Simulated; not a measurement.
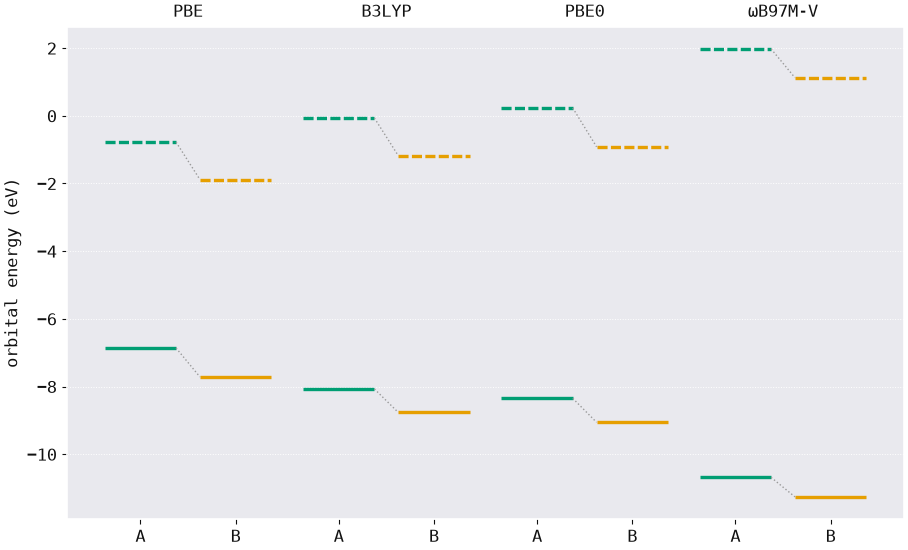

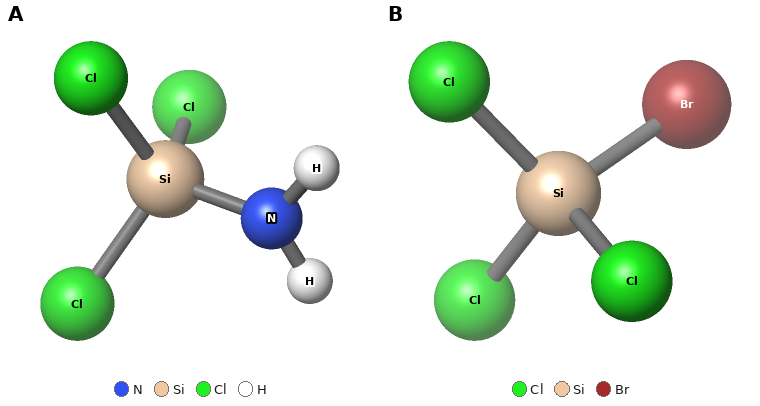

One change: A, SiNH₂Cl₃ (SMILES N[Si](Cl)(Cl)Cl), becomes B, SiBrCl₃ (SMILES Cl[Si](Cl)(Cl)Br). NH₂ on Si is replaced by Br. HOMO (solid) and LUMO (dashed) computed in def2-TZVPP at PBE0-D4/def2-TZVP geometries, both minima by their frequencies, gas phase. Empty levels above zero depend strongly on the basis.

What does the change do to HOMO and LUMO?

PBE: the HOMO falls by 0.85 eV, the LUMO falls by 1.10 eV, and the separation goes from 6.08 to 5.83 eV. B3LYP: the HOMO falls by 0.69 eV, the LUMO falls by 1.11 eV, and the separation goes from 8.00 to 7.59 eV. PBE0: the HOMO falls by 0.71 eV, the LUMO falls by 1.15 eV, and the separation goes from 8.58 to 8.14 eV. ωB97M-V: the HOMO falls by 0.57 eV, the LUMO falls by 0.85 eV, and the separation goes from 12.66 to 12.39 eV.

Do the functionals agree on the effect?

They agree on the direction for both levels; the HOMO shift lies between −0.85 and −0.57 eV and the LUMO shift between −1.15 and −0.85 eV, while the separations themselves differ by up to 6.6 eV between functionals.
